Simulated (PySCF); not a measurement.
## Run report: CH6BO4PSi, geometry relaxation (part 1 of 2)

CH6BO4PSi, computed with PBE0-D3(BJ)/def2-SVP geometry optimisation, gas phase (PySCF 2.14.0).

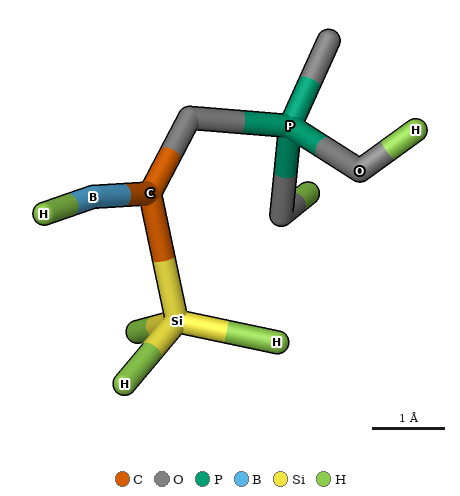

**Figure 1.** The structure as given in the input (stick view, seen at an oblique angle). Bond lengths as drawn: B–C 1.36 Å, B–H 1.15 Å, C–O 1.43 Å, C–Si 1.92 Å, H–O 0.96 Å, H–Si 1.43 to 1.47 Å and O–P 1.43 to 1.62 Å.

### The input
```
{"job": {"xc": "PBE0", "basis": "def2-SVP", "d3": "d3bj", "grid": 2, "kind": "geom", "shake": 0.01}, "charge": 0, "multiplicity": 1}
C     -0.673642    -1.147702    -0.071411
O     -1.383039     0.025330     0.321676
P     -0.650880     1.339833     0.719775
O     -1.449773     2.385136     1.288491
O      0.151193     1.801126    -0.605664
O      0.559360     0.877610     1.694014
B     -0.883275    -2.478829     0.073681
Si     0.909913    -0.839984    -1.117046
H     -0.032493     2.737660    -0.733805
H      0.516899     1.379375     2.513829
H     -0.904076    -3.623601     0.083541
H      1.395168    -2.182791    -1.448490
H      1.907113    -0.148201    -0.361293
H      0.531056    -0.139569    -2.342889
```

The first line tells a small driver script what to run in PySCF; the rest is the geometry in Å.

Hardware: 1 CPU thread, shared host.

Launched with:
```bash
OMP_NUM_THREADS=1 python <driver script> task.json out
```

### Log
```
step   0  E = -997.17235140  max force = 0.061645
step   1  E = -997.18460544  max force = 0.030872
step   2  E = -997.18849080  max force = 0.013213
step   3  E = -997.18987779  max force = 0.005497
step   4  E = -997.19100409  max force = 0.005186
step   5  E = -997.19261292  max force = 0.008095
step   6  E = -997.15119478  max force = 0.093577
step   7  E = -997.19550766  max force = 0.025230
step   8  E = -997.17231512  max force = 0.083955
step   9  E = -997.19910407  max force = 0.023237
step  10  E = -997.19268850  max force = 0.015483
step  11  E = -997.20192771  max force = 0.009486
step  12  E = -997.19480108  max force = 0.041379
step  13  E = -997.20519681  max force = 0.014009
step  14  E = -997.20632112  max force = 0.007086
step  15  E = -997.20653640  max force = 0.001917
step  16  E = -997.20660323  max force = 0.001084
step  17  E = -997.20664791  max force = 0.001645
step  18  E = -997.20668102  max force = 0.001756
step  19  E = -997.20672684  max force = 0.001340
step  20  E = -997.20679030  max force = 0.001476
step  21  E = -997.20684714  max force = 0.001017
step  22  E = -997.20689967  max force = 0.001280
step  23  E = -997.20692816  max force = 0.000676
step  24  E = -997.20695028  max force = 0.000559
step  25  E = -997.20696627  max force = 0.000475
step  26  E = -997.20698269  max force = 0.000590
step  27  E = -997.20700954  max force = 0.001276
step  28  E = -997.20703993  max force = 0.002164
step  29  E = -997.20708430  max force = 0.001524
step  30  E = -997.20714975  max force = 0.000452
step  31  E = -997.20715660  max force = 0.000453
step  32  E = -997.20716665  max force = 0.000516
step  33  E = -997.20717350  max force = 0.000434
optimisation converged
```

### Trajectory as extended XYZ (Å, eV, eV/Å), 34 frames, from step=0 to step=33
```
14
Properties=species:S:1:pos:R:3:forces:R:3 step=0 energy=-27134.44178
C    -0.6736   -1.1477   -0.0714    0.1842   3.1699  -0.1284
O    -1.3830    0.0253    0.3217   -0.2361  -2.2907  -0.6173
P    -0.6509    1.3398    0.7198    2.6818  -0.0687   0.3300
O    -1.4498    2.3851    1.2885   -2.0618   2.0575   1.0215
O     0.1512    1.8011   -0.6057   -0.1576  -0.2768  -0.0368
O     0.5594    0.8776    1.6940   -0.1462  -0.3328  -0.3576
B    -0.8833   -2.4788    0.0737   -0.0504  -0.3791   0.0262
Si    0.9099   -0.8400   -1.1171   -1.1206  -1.0126  -0.1652
H    -0.0325    2.7377   -0.7338    0.0116   0.1837  -0.1642
H     0.5169    1.3794    2.5138   -0.0662   0.0813   0.1226
H    -0.9041   -3.6236    0.0835   -0.0549  -1.2085   0.0257
H     1.3952   -2.1828   -1.4485    0.2213  -0.6104  -0.1466
H     1.9071   -0.1482   -0.3613    0.8370   0.5247   0.5934
H     0.5311   -0.1396   -2.3429   -0.0420   0.1625  -0.5031
14
Properties=species:S:1:pos:R:3:forces:R:3 step=1 energy=-27134.77523
C    -0.6292   -1.1094   -0.0965    0.0800   1.5875   0.0209
O    -1.3412    0.0292    0.3247    0.0978  -0.9055  -0.2876
P    -0.6606    1.3924    0.7683    0.8629   0.3553   0.3409
O    -1.5405    2.4044    1.3535   -0.6510   0.2874   0.1339
O     0.1171    1.8886   -0.5579   -0.0915  -0.2009  -0.0030
O     0.5516    0.9465    1.7339   -0.0512  -0.1907  -0.1564
B    -0.8717   -2.4544    0.0615    0.1200  -0.1512  -0.0761
Si    0.9428   -0.9279   -1.1757   -0.9137  -0.4419   0.1077
H    -0.0970    2.8196   -0.6955    0.0216   0.0506  -0.1151
H     0.4837    1.4277    2.5669   -0.0213   0.0078   0.0647
H    -0.9205   -3.6216    0.0810   -0.0573  -0.5079   0.0184
H     1.3600   -2.3163   -1.4779    0.0668  -0.3345  -0.0357
H     2.0029   -0.2551   -0.4405    0.5048   0.3164   0.2850
H     0.5962   -0.2382   -2.4315    0.0321   0.1276  -0.2974
14
Properties=species:S:1:pos:R:3:forces:R:3 step=2 energy=-27134.88096
C    -0.5626   -1.0547   -0.1165   -0.1208   0.6795   0.0986
O    -1.2839    0.0589    0.3095   -0.0056  -0.5137  -0.1725
P    -0.6649    1.4341    0.8230    0.3390   0.1129   0.0410
O    -1.6450    2.4035    1.3318   -0.1034   0.0294   0.0379
O     0.1817    1.9280   -0.4616    0.0116  -0.0280   0.0997
O     0.4767    0.9785    1.8651   -0.0893   0.0533  -0.1252
B    -0.8078   -2.4055    0.0846    0.2256  -0.2317  -0.1258
Si    0.9336   -0.9807   -1.2827   -0.3848  -0.0386   0.2090
H    -0.0359    2.8509   -0.6482    0.0220  -0.0227  -0.0620
H     0.3377    1.4348    2.7046    0.0116  -0.0202   0.0389
H    -0.8692   -3.5882    0.1431   -0.0436  -0.0366   0.0141
H     1.2894   -2.4201   -1.5013   -0.0309  -0.0422   0.0307
H     2.0838   -0.2851   -0.6482    0.0876   0.0279  -0.0360
H     0.5599   -0.3689   -2.5888    0.0811   0.0306  -0.0484
14
Properties=species:S:1:pos:R:3:forces:R:3 step=3 energy=-27134.91870
C    -0.5848   -1.0239   -0.0958   -0.1208  -0.1265   0.0883
O    -1.2999    0.0717    0.3282   -0.2827  -0.1722   0.1043
P    -0.6528    1.4416    0.8401   -0.0521   0.0976   0.0166
O    -1.6374    2.4465    1.2758    0.1809  -0.0915  -0.0344
O     0.2690    1.8488   -0.4222    0.0139   0.1007   0.1002
O     0.4230    0.9640    1.9354   -0.0492   0.1268  -0.0329
B    -0.7323   -2.4024    0.0713    0.2107   0.1225  -0.1407
Si    0.8536   -0.9469   -1.2934    0.2176   0.0437  -0.0459
H     0.1018    2.7646   -0.6817   -0.0110  -0.0333  -0.0287
H     0.2661    1.4294    2.7677    0.0103  -0.0417  -0.0003
H    -0.7281   -3.5951    0.1053   -0.0395   0.1501   0.0086
H     1.1909   -2.4039   -1.4747   -0.0410   0.0181   0.0224
H     2.0476   -0.2416   -0.7200   -0.0915  -0.1545  -0.1161
H     0.4767   -0.3674   -2.6217    0.0543  -0.0397   0.0587
14
Properties=species:S:1:pos:R:3:forces:R:3 step=4 energy=-27134.94935
C    -0.5803   -0.9957   -0.0868   -0.0271  -0.2257  -0.0115
O    -1.3048    0.0764    0.3565   -0.2326   0.1086   0.2254
P    -0.6634    1.4584    0.8643   -0.2067   0.0697  -0.0722
O    -1.6611    2.4563    1.2864    0.1965  -0.1036  -0.0480
O     0.2695    1.8601   -0.3902    0.0623   0.0192   0.0406
O     0.4086    0.9986    1.9653    0.0304   0.0593   0.0389
B    -0.6763   -2.3827    0.0354    0.2038   0.0515  -0.1662
Si    0.8386   -0.9590   -1.2997    0.2667   0.1249  -0.0864
H     0.0938    2.7617   -0.6892   -0.0487  -0.0344   0.0110
H     0.2415    1.4500    2.8035   -0.0119  -0.0402  -0.0280
H    -0.6535   -3.5749    0.0394   -0.0775   0.1240   0.0496
H     1.0832   -2.4412   -1.4521   -0.0453   0.0042   0.0423
H     2.0962   -0.3323   -0.7752   -0.1101  -0.1060  -0.0569
H     0.5015   -0.3903   -2.6432    0.0004  -0.0515   0.0616
14
Properties=species:S:1:pos:R:3:forces:R:3 step=5 energy=-27134.99313
C    -0.5778   -0.9453   -0.0683    0.1633  -0.0428  -0.2461
O    -1.3279    0.0730    0.4390   -0.0737   0.2317   0.3155
P    -0.6765    1.4732    0.9096   -0.3033  -0.1285  -0.1449
O    -1.6699    2.4867    1.2953    0.1096  -0.0258  -0.0344
O     0.2727    1.8168   -0.3465    0.1695   0.0386  -0.0679
O     0.3926    1.0452    2.0191    0.1264  -0.0127   0.0971
B    -0.5653   -2.3380   -0.0587    0.2559  -0.2743  -0.3022
Si    0.8163   -0.9418   -1.3001    0.0442   0.4163   0.0546
H     0.0733    2.6782   -0.7322   -0.0819   0.0210   0.0133
H     0.2101    1.4807    2.8614   -0.0400  -0.0149  -0.0058
H    -0.5351   -3.5243   -0.1047   -0.2269  -0.0345   0.1967
H     0.8942   -2.4539   -1.3862   -0.0667  -0.0663   0.0988
H     2.1547   -0.4603   -0.8486   -0.0229  -0.0367   0.0368
H     0.5321   -0.4048   -2.6648   -0.0536  -0.0710  -0.0114
14
Properties=species:S:1:pos:R:3:forces:R:3 step=6 energy=-27133.86608
C    -0.4946   -0.8349   -0.0304    0.5480   0.4062  -0.6697
O    -1.2934   -0.0091    0.6828    0.5359   0.4592   0.1920
P    -0.6973    1.4765    1.0210   -0.2992  -0.3593  -0.2792
O    -1.7362    2.4602    1.3306   -0.2607   0.2404   0.0377
O     0.2505    1.7542   -0.2478    0.3065   0.3218  -0.1236
O     0.4123    1.2179    2.1287    0.3672  -0.1873   0.1909
B    -0.2840   -2.1730   -0.3629   -4.5920  -1.2560   4.2136
Si    0.8254   -0.8863   -1.2855    0.0211   2.4985   0.2367
H    -0.0839    2.4359   -0.8391   -0.1964   0.1361   0.0228
H     0.1735    1.5816    2.9882   -0.1192   0.0304   0.0417
H    -0.4236   -3.3353   -0.4817   -1.1338  -0.9786   0.9692
H     0.4123   -2.3633   -1.1451    4.6343  -1.2355  -4.8119
H     2.2771   -0.8669   -1.0433    0.3904   0.0137   0.2431
H     0.6554   -0.4722   -2.7012   -0.2021  -0.0896  -0.2633
14
Properties=species:S:1:pos:R:3:forces:R:3 step=7 energy=-27135.07190
C    -0.5389   -0.8863   -0.0610    0.3420   0.4507  -0.4482
O    -1.3272    0.0361    0.5538    0.2809   0.3713   0.2726
P    -0.6929    1.4748    0.9629   -0.2905  -0.3376  -0.1868
O    -1.6978    2.4750    1.3362   -0.1321   0.1582   0.0174
O     0.2381    1.8005   -0.3096    0.2480   0.0748  -0.1547
O     0.4144    1.1201    2.0542    0.2518  -0.1203   0.1229
B    -0.4252   -2.2664   -0.2196    0.3167  -1.0940  -0.5752
Si    0.8318   -0.9091   -1.2895   -0.4016   1.2974   0.3754
H    -0.0407    2.5928   -0.7818   -0.1293   0.0761   0.0155
H     0.2147    1.5175    2.9097   -0.0822   0.0142   0.0267
H    -0.5004   -3.4431   -0.2811   -0.5999  -0.4354   0.5140
H     0.6499   -2.4262   -1.2493    0.0746  -0.3402   0.0362
H     2.2429   -0.6588   -0.9238    0.2090  -0.0017   0.1440
H     0.6249   -0.4414   -2.6867   -0.0874  -0.1134  -0.1599
14
Properties=species:S:1:pos:R:3:forces:R:3 step=8 energy=-27134.44079
C    -0.4123   -0.8411   -0.0853    0.1536   0.7921   0.0567
O    -1.2570   -0.0694    0.6724    0.9405   0.7232  -0.3116
P    -0.7231    1.4369    1.0093    0.1752  -0.5384  -0.1174
O    -1.7646    2.3579    1.4458   -0.8025   0.4860   0.2066
O     0.1080    1.8587   -0.3021    0.2093   0.0183  -0.2203
O     0.4914    1.2264    2.0178    0.4320  -0.3070   0.0737
B    -0.3284   -2.1995   -0.4154   -3.8020  -0.1287   2.9969
Si    0.9721   -0.8659   -1.2735   -1.4835   1.5089   0.9354
H    -0.3467    2.5441   -0.8008   -0.1695   0.1308  -0.0581
H     0.2899    1.5412    2.9037   -0.1383   0.0428   0.1260
H    -0.7674   -3.2821   -0.3547   -0.4953  -0.7034   0.2483
H     0.4798   -2.3251   -1.1288    4.3172  -1.9251  -3.8683
H     2.3908   -0.9311   -0.9864    0.8130  -0.1048   0.3706
H     0.8611   -0.4656   -2.6875   -0.1498   0.0054  -0.4385
14
Properties=species:S:1:pos:R:3:forces:R:3 step=9 energy=-27135.16976
C    -0.4745   -0.8723   -0.0933    0.1339   0.8146  -0.1258
O    -1.3015   -0.0138    0.5846    0.6581   0.4999  -0.0481
P    -0.7110    1.4507    0.9734    0.0259  -0.4919  -0.1163
O    -1.7259    2.4093    1.4036   -0.5250   0.3778   0.1301
O     0.1601    1.8534   -0.3197    0.2099  -0.0280  -0.2033
O     0.4616    1.1497    2.0126    0.3084  -0.2255   0.0580
B    -0.4008   -2.2535   -0.2974    0.1171  -0.6618  -0.3356
Si    0.9173   -0.8837   -1.2890   -1.1840   1.1949   0.7682
H    -0.2094    2.6207   -0.7690   -0.1297   0.0978  -0.0313
H     0.2677    1.5081    2.8848   -0.1066   0.0344   0.0843
H    -0.6886   -3.3914   -0.2516   -0.3890  -0.5550   0.2530
H     0.6117   -2.3866   -1.1967    0.4241  -0.9823  -0.3722
H     2.3289   -0.7545   -0.9329    0.5380  -0.0031   0.2498
H     0.7580   -0.4506   -2.6949   -0.0811  -0.0718  -0.3108
14
Properties=species:S:1:pos:R:3:forces:R:3 step=10 energy=-27134.99518
C    -0.4372   -0.9234   -0.1260   -0.1691   0.1437   0.0638
O    -1.2634   -0.0355    0.5468    0.5898   0.2347  -0.2700
P    -0.7025    1.4244    0.9456    0.3555  -0.2946   0.0702
O    -1.7262    2.3588    1.4102   -0.5319   0.3184   0.1603
O     0.1310    1.9010   -0.3546    0.0809  -0.2170  -0.0572
O     0.4932    1.1241    1.9737    0.0972  -0.1230  -0.1581
B    -0.5111   -2.3287   -0.2350    0.4065   0.5128  -0.2999
Si    0.9695   -0.8615   -1.2972   -0.7962  -0.0732   0.3433
H    -0.2909    2.6806   -0.7364   -0.0372   0.0213  -0.0559
H     0.2852    1.4732    2.8472   -0.0644   0.0313   0.0746
H    -0.9685   -3.4036   -0.0391    0.2701  -0.4136  -0.2789
H     0.8724   -2.4192   -1.3777   -0.5564  -0.3218   0.3964
H     2.3558   -0.6466   -0.8621    0.3751   0.1508   0.1863
H     0.7863   -0.3582   -2.6808   -0.0199   0.0302  -0.1749
14
Properties=species:S:1:pos:R:3:forces:R:3 step=11 energy=-27135.24660
C    -0.4695   -0.9139   -0.1027   -0.2113   0.1993   0.1247
O    -1.2700   -0.0087    0.5586    0.3481   0.0610  -0.0886
P    -0.6910    1.4472    0.9497    0.0241  -0.1604   0.0610
O    -1.7152    2.3960    1.4016   -0.1708   0.0797   0.0404
O     0.1485    1.8885   -0.3597    0.0713  -0.1078  -0.0284
O     0.4992    1.1351    1.9788    0.0639  -0.0465  -0.0829
B    -0.4569   -2.3182   -0.2844    0.4559   0.0837  -0.4289
Si    0.9146   -0.8666   -1.2625   -0.3003   0.3607   0.1586
H    -0.2596    2.6667   -0.7611   -0.0249  -0.0120  -0.0300
H     0.2943    1.4922    2.8513   -0.0391   0.0041   0.0277
H    -0.8241   -3.4471   -0.1704    0.0770  -0.0966  -0.0790
H     0.7600   -2.4330   -1.2944   -0.4878  -0.3133   0.3794
H     2.3178   -0.6687   -0.8285    0.1713   0.0215   0.0550
H     0.7454   -0.3840   -2.6618    0.0225  -0.0734  -0.1089
14
Properties=species:S:1:pos:R:3:forces:R:3 step=12 energy=-27135.05267
C    -0.4995   -0.8840   -0.0837    0.0865   0.0996  -0.0798
O    -1.2838    0.0154    0.5755   -0.0069  -0.1959   0.1219
P    -0.6872    1.4647    0.9606   -0.1277   0.1170   0.0238
O    -1.7067    2.4262    1.4103    0.0933  -0.1166  -0.0520
O     0.1535    1.8762   -0.3590    0.0211   0.0358   0.0071
O     0.5060    1.1427    1.9807    0.0269  -0.0106   0.0030
B    -0.3470   -2.2697   -0.3779   -2.1278  -0.4163   1.5536
Si    0.8578   -0.8711   -1.2286    0.3941   1.2565  -0.1901
H    -0.2460    2.6521   -0.7743   -0.0185  -0.0231  -0.0130
H     0.3086    1.5045    2.8543   -0.0177  -0.0228  -0.0017
H    -0.6373   -3.4312   -0.3340   -0.4487  -0.0501   0.3448
H     0.5658   -2.4440   -1.1326    2.0208  -0.4046  -1.5980
H     2.2842   -0.7337   -0.8175    0.0631  -0.1119  -0.0298
H     0.7250   -0.4628   -2.6596    0.0415  -0.1569  -0.0899
14
Properties=species:S:1:pos:R:3:forces:R:3 step=13 energy=-27135.33555
C    -0.4811   -0.8871   -0.0940    0.0219  -0.0660  -0.0667
O    -1.2736    0.0017    0.5701    0.0339   0.0619   0.1212
P    -0.6909    1.4546    0.9614   -0.1398   0.0396   0.0292
O    -1.7190    2.4036    1.4156    0.0679  -0.0693  -0.0357
O     0.1450    1.8795   -0.3571    0.0366   0.0231  -0.0053
O     0.5060    1.1390    1.9794    0.0348  -0.0001   0.0051
B    -0.3920   -2.2856   -0.3434   -0.2441  -0.2763   0.0830
Si    0.8850   -0.8574   -1.2454    0.0903   0.7203   0.0008
H    -0.2623    2.6530   -0.7691   -0.0162  -0.0246  -0.0164
H     0.3056    1.4947    2.8547   -0.0164  -0.0218  -0.0013
H    -0.7387   -3.4295   -0.2550   -0.1574   0.0191   0.1248
H     0.6503   -2.4417   -1.1992    0.2330  -0.2183  -0.1741
H     2.3096   -0.7058   -0.8316    0.0387  -0.0665  -0.0033
H     0.7495   -0.4335   -2.6719    0.0168  -0.1212  -0.0613
14
Properties=species:S:1:pos:R:3:forces:R:3 step=14 energy=-27135.36615
C    -0.4538   -0.8837   -0.0931   -0.0854  -0.1311   0.0516
O    -1.2456   -0.0157    0.6045    0.0680   0.0644   0.0038
P    -0.6886    1.4514    0.9822   -0.1342  -0.0624  -0.0107
O    -1.7351    2.3799    1.4353    0.0703  -0.0415  -0.0130
O     0.1299    1.8821   -0.3464    0.0543   0.0416   0.0163
O     0.5229    1.1635    1.9918    0.0186   0.0393  -0.0191
B    -0.3967   -2.2827   -0.3739   -0.0856  -0.0887   0.0381
Si    0.9016   -0.8299   -1.2491    0.1697   0.3644  -0.0578
H    -0.3175    2.6186   -0.7844   -0.0105  -0.0240  -0.0059
H     0.3104    1.4948    2.8738   -0.0075  -0.0175   0.0002
H    -0.8266   -3.3999   -0.2676    0.0069   0.0617   0.0192
H     0.6759   -2.4383   -1.2180   -0.0224  -0.1332  -0.0292
H     2.3396   -0.7221   -0.8536   -0.0367  -0.0284   0.0018
H     0.7772   -0.4329   -2.6870   -0.0054  -0.0445   0.0048
14
Properties=species:S:1:pos:R:3:forces:R:3 step=15 energy=-27135.37200
C    -0.4487   -0.8887   -0.0897   -0.0114  -0.0986  -0.0237
O    -1.2354   -0.0252    0.6188    0.0362   0.0766   0.0151
P    -0.6881    1.4466    0.9869   -0.0646  -0.0524   0.0130
O    -1.7394    2.3677    1.4415    0.0240  -0.0105  -0.0066
O     0.1270    1.8829   -0.3431    0.0366   0.0119   0.0121
O     0.5328    1.1765    1.9900    0.0142   0.0266  -0.0118
B    -0.4011   -2.2862   -0.3842    0.0070   0.0589  -0.0373
Si    0.9119   -0.8104   -1.2435    0.0287   0.0816   0.0228
H    -0.3406    2.5983   -0.7944   -0.0110  -0.0185  -0.0154
H     0.3146    1.4947    2.8754   -0.0035  -0.0191   0.0040
H    -0.8506   -3.3937   -0.2742    0.0240   0.0162  -0.0057
H     0.6639   -2.4324   -1.2457   -0.0362  -0.0567   0.0205
H     2.3504   -0.7393   -0.8436   -0.0308   0.0071  -0.0006
H     0.7969   -0.4055   -2.6798   -0.0132  -0.0230   0.0136
14
Properties=species:S:1:pos:R:3:forces:R:3 step=16 energy=-27135.37382
C    -0.4488   -0.8898   -0.0876    0.0176  -0.0414  -0.0281
O    -1.2316   -0.0284    0.6280   -0.0031   0.0417   0.0094
P    -0.6849    1.4427    0.9942   -0.0055  -0.0273   0.0190
O    -1.7373    2.3662    1.4397   -0.0045   0.0036   0.0015
O     0.1411    1.8739   -0.3316    0.0290   0.0146  -0.0039
O     0.5337    1.1791    2.0019    0.0038   0.0168  -0.0112
B    -0.4002   -2.2832   -0.3956    0.0272   0.0292  -0.0236
Si    0.9065   -0.7946   -1.2455   -0.0029  -0.0266   0.0213
H    -0.3340    2.5715   -0.8027   -0.0114  -0.0138  -0.0128
H     0.3070    1.4860    2.8891   -0.0039  -0.0183   0.0042
H    -0.8532   -3.3883   -0.2877    0.0178  -0.0155  -0.0072
H     0.6682   -2.4280   -1.2521   -0.0558   0.0170   0.0251
H     2.3450   -0.7217   -0.8530   -0.0001   0.0115   0.0073
H     0.7820   -0.4002   -2.6827   -0.0082   0.0084  -0.0010
14
Properties=species:S:1:pos:R:3:forces:R:3 step=17 energy=-27135.37504
C    -0.4510   -0.8907   -0.0860    0.0068   0.0172  -0.0163
O    -1.2299   -0.0303    0.6356   -0.0264  -0.0137   0.0190
P    -0.6814    1.4394    0.9998    0.0135   0.0008   0.0078
O    -1.7342    2.3648    1.4394   -0.0090   0.0107   0.0067
O     0.1504    1.8651   -0.3256    0.0287   0.0196   0.0101
O     0.5369    1.1789    2.0084    0.0033   0.0165  -0.0203
B    -0.3993   -2.2807   -0.4059    0.0026   0.0027  -0.0131
Si    0.9039   -0.7790   -1.2408   -0.0122  -0.0846   0.0012
H    -0.3348    2.5418   -0.8165   -0.0107  -0.0115  -0.0069
H     0.3037    1.4700    2.8992   -0.0048  -0.0155   0.0046
H    -0.8476   -3.3880   -0.3019    0.0071  -0.0182  -0.0058
H     0.6585   -2.4171   -1.2689   -0.0112   0.0452   0.0139
H     2.3415   -0.7134   -0.8474    0.0135   0.0180   0.0045
H     0.7769   -0.3756   -2.6749   -0.0013   0.0127  -0.0054
```

The PBE0-D3(BJ)/def2-SVP geometry optimisation behind this (14 atoms in its input) needed 8.6 min on one thread of Arm Neoverse V2, with a peak memory of 0.78 GiB. The machine was shared with other jobs, which can slow a run.
